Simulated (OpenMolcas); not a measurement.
**Excited-state calculation, with input and output: SiH$_{2}$F$_{2}$ (part 1 of 2)**

The run: excited-state calculation of SiH$_{2}$F$_{2}$, SMILES F[SiH2]F. Method and program: CASSCF/STO-3G (OpenMolcas 26.06).

The geometry comes from this level: PBE0-D4/def2-TZVP.

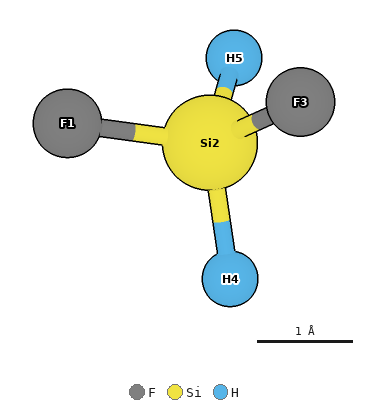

*The structure (ball-and-stick view, seen at a tilt; atoms are numbered from 1 in the order of the input).*

**Input file**
```
* F2H2Si CASSCF
&gateway
coord
5
bohr
F     -2.03903339     1.01705060     1.85329220
Si    -0.00986437    -0.00102045    -0.10221529
F      2.35767900    -0.98377252     1.44924986
H     -1.11582658    -2.15190673    -1.48589165
H      0.80704534     2.11966800    -1.71445403
basis=STO-3G
group=NoSym
&seward
&rasscf
fileorb=$CurrDir/step1.ScfOrb
spin=1
nactel=6 0 0
inactive=14
ras2=5
ciroot=5 5 1
orblisting=Nothing
orbappear=Compact
```

Hardware: 1 thread of Intel Xeon (Granite Rapids), 64 GiB of memory available, shared host.

Launched with:
```bash
export MOLCAS_MEM=1860
pymolcas step2.input > step2.log
```

**The program's output**
```
--- Start Module: gateway ---

                                              &GATEWAY

                       available to each process: 1.9 GB of memory, 1 thread

++    Symmetry information:
      ---------------------

                    Character Table for C1

                             E
                    a        1  x, y, xy, Rz, z, xz, Ry, yz, Rx, I
--

++    Basis set information:
      ----------------------

      Basis set label: F.STO-3G.........

      Electronic valence basis set:
      ------------------
      Associated Effective Charge   9.000000 au
      Associated Actual Charge      9.000000 au
      Nuclear Model: Point charge

      Shell  nPrim  nBasis  Cartesian Spherical Contaminant
         s       6       2        X
         p       3       1        X

      Basis set label: SI.STO-3G.........

      Electronic valence basis set:
      ------------------
      Associated Effective Charge  14.000000 au
      Associated Actual Charge     14.000000 au
      Nuclear Model: Point charge

      Shell  nPrim  nBasis  Cartesian Spherical Contaminant
         s       9       3        X
         p       6       2        X

      Basis set label: F.STO-3G.........

      Electronic valence basis set:
      ------------------
      Associated Effective Charge   9.000000 au
      Associated Actual Charge      9.000000 au
      Nuclear Model: Point charge

      Shell  nPrim  nBasis  Cartesian Spherical Contaminant
         s       6       2        X
         p       3       1        X

      Basis set label: H.STO-3G.........

      Electronic valence basis set:
      ------------------
      Associated Effective Charge   1.000000 au
      Associated Actual Charge      1.000000 au
      Nuclear Model: Point charge

      Shell  nPrim  nBasis  Cartesian Spherical Contaminant
         s       3       1        X
--

++    Molecular structure info:
      -------------------------

                    ************************************************
                    **** Cartesian Coordinates / bohr, angstrom ****
                    ************************************************

     Center  Label                x              y              z                     x              y              z
        1      F1              -2.039033       1.017051       1.853292             -1.079010       0.538200       0.980720
        2      SI2             -0.009864      -0.001020      -0.102215             -0.005220      -0.000540      -0.054090
        3      F3               2.357679      -0.983773       1.449250              1.247630      -0.520590       0.766910
        4      H4              -1.115827      -2.151907      -1.485892             -0.590470      -1.138740      -0.786300
        5      H5               0.807045       2.119668      -1.714454              0.427070       1.121680      -0.907250

                    ***************************************
                    *    InterNuclear Distances / bohr    *
                    ***************************************

               1 F1            2 SI2           3 F3            4 H4            5 H5
    1 F1       0.000000
    2 SI2      2.996332        0.000000
    3 F3       4.847435        2.996349        0.000000
    4 H4       4.695184        2.786400        4.695193        0.000000
    5 H5       4.695183        2.786391        4.695192        4.689992        0.000000

                    *******************************************
                    *    InterNuclear Distances / angstrom    *
                    *******************************************

               1 F1            2 SI2           3 F3            4 H4            5 H5
    1 F1       0.000000
    2 SI2      1.585591        0.000000
    3 F3       2.565152        1.585600        0.000000
    4 H4       2.484584        1.474499        2.484589        0.000000
    5 H5       2.484584        1.474495        2.484589        2.481837        0.000000

                    **************************************
                    *    Valence Bond Angles / degree    *
                    **************************************
                          Atom centers                 Phi
                      1 F1       2 SI2      3 F3       107.98
                      1 F1       2 SI2      4 H4       108.52
                      1 F1       2 SI2      5 H5       108.52
                      3 F3       2 SI2      4 H4       108.52
                      3 F3       2 SI2      5 H5       108.52
                      4 H4       2 SI2      5 H5       114.62
--

            Nuclear Potential Energy            118.74193079 au

--- Stop Module: gateway /rc=_RC_ALL_IS_WELL_ ---

--- Start Module: seward ---

                                              &SEWARD

                       available to each process: 1.9 GB of memory, 1 thread

               SEWARD will generate:
                  Multipole Moment integrals up to order  2
                  Kinetic Energy integrals
                  Nuclear Attraction integrals (point charge)
                  One-Electron Hamiltonian integrals
                  Velocity integrals
                  Orbital angular momentum around (  0.0804   0.0084   0.8333 )
                  Velocity quadrupole around (  0.0804   0.0084   0.8333 )
                  Two-Electron Repulsion integrals

                   Integrals are discarded if absolute value <: 1.00E-14
                   Integral cutoff threshold is set to       <: 1.00E-16

            Nuclear Potential Energy            118.74193079 au

      Basis set specifications :
      Symmetry species         a
      Basis functions           21

--- Stop Module: seward /rc=_RC_ALL_IS_WELL_ ---

--- Start Module: rasscf ---

                                              &RASSCF

                       available to each process: 1.9 GB of memory, 1 thread

      Header of the ONEINT file:
      --------------------------

      OrdInt status: non-squared

      Cartesian coordinates in angstrom:
      -----------------------------------------------------
      No.  Label        X            Y            Z
      -----------------------------------------------------
       1   F1        -1.07901000   0.53820000   0.98072000
       2   SI2       -0.00522000  -0.00054000  -0.05409000
       3   F3         1.24763000  -0.52059000   0.76691000
       4   H4        -0.59047000  -1.13874000  -0.78630000
       5   H5         0.42707000   1.12168000  -0.90725000
      -----------------------------------------------------
      Nuclear repulsion energy =  118.74193079

++    Wave function specifications:
      -----------------------------

      Number of closed shell electrons          28
      Number of electrons in active shells       6
      Max number of holes in RAS1 space          0
      Max nr of electrons in RAS3 space          0
      Number of inactive orbitals               14
      Number of active orbitals                  5
      Number of secondary orbitals               2
      Spin quantum number                      0.0
      State symmetry                             1
--

++    Orbital specifications:
      -----------------------

      Symmetry species                           1
                                                 a
      Frozen orbitals                            0
      Inactive orbitals                         14
      Active orbitals                            5
      RAS1 orbitals                              0
      RAS2 orbitals                              5
      RAS3 orbitals                              0
      Secondary orbitals                         2
      Deleted orbitals                           0
      Number of basis functions                 21
--

++    CI expansion specifications:
      ----------------------------

      Number of CSFs                            50
      Number of spin combinations               55
      Number of determinants                   100
      Number of root(s) required                 5
      Root chosen for geometry opt.              5
      CI roots used                              1     2     3     4     5
      weights                                0.200 0.200 0.200 0.200 0.200
      highest root included in the CI            5
      max. size of the explicit Hamiltonian     50
--

++    Optimization specifications:
      ----------------------------

      RASSCF algorithm: Conventional
      Maximum number of macro iterations       200
      Maximum number of SX iterations          100
      Threshold for RASSCF energy            1.000E-08
      Threshold for max MO rotation          1.000E-01
      Threshold for max BLB element          1.000E-04
      Level shift parameter                  5.000E-01
      Make Quasi-Newton update
--

      The MO-coefficients are taken from the file:
      step1.ScfOrb
      Title: SCF orbitals

      Total molecular charge    0.00

      ************************************************************************************************************************
      *                                            Wave function control section                                             *
      ************************************************************************************************************************

                                         RASSCF iterations: Energy and convergence statistics
                                         ----------------------------------------------------
```

Timing: the OpenMolcas run behind this (5 atoms in its input) took 2.6 s of wall time on one thread of Intel Xeon 6975P-C (Granite Rapids). The machine was shared with other jobs, which can slow a run.
